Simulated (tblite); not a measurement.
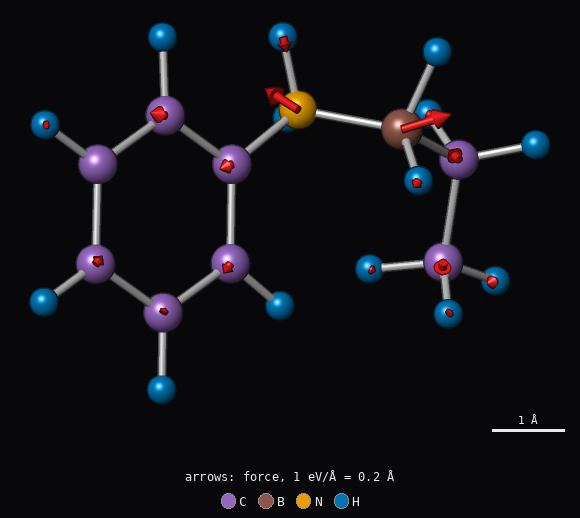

Starting geometry of C8H14BN with the computed forces as red arrows. The picture is a ball-and-stick view, seen from a free direction.

Level of theory: tblite, GFN2-xTB geometry optimisation, gas phase. 

Question: Is this structure relaxed? If not, where do the atoms go?

Answer: It isn't relaxed: the largest force vector, on the B atom, is 3.85 eV/Å. The final displacements have little in common with the starting forces (cosine between the two patterns 0.05). An H atom moves most after the best rigid fit: 1.50 Å. By element the largest moves are H 1.50 Å, C 0.97 Å, N 0.90 Å, B 0.42 Å. Among the contacts that change: B–N 1.492 → 1.682 Å, H–N 1.061 → 1.015 Å, C–H 1.139 → 1.096 Å, C–C 1.499 → 1.531 Å. Among the angles between lasting bonds that change: N–B–H 115.8° → 105.3°, C–B–H 103.6° → 113.2°, C–B–N 112.4° → 104.5°. Among other motions, torsion angles change about B–N by about 65°, C–N by about 35°. The energy falls by 18.1 kcal/mol in 204 geometry steps.

The GFN2-xTB geometry optimisation behind this (24 atoms in its input) took 3 s (wall time) on one thread of Arm Neoverse N1, with a peak memory of 0.18 GiB. The host was shared with other jobs.
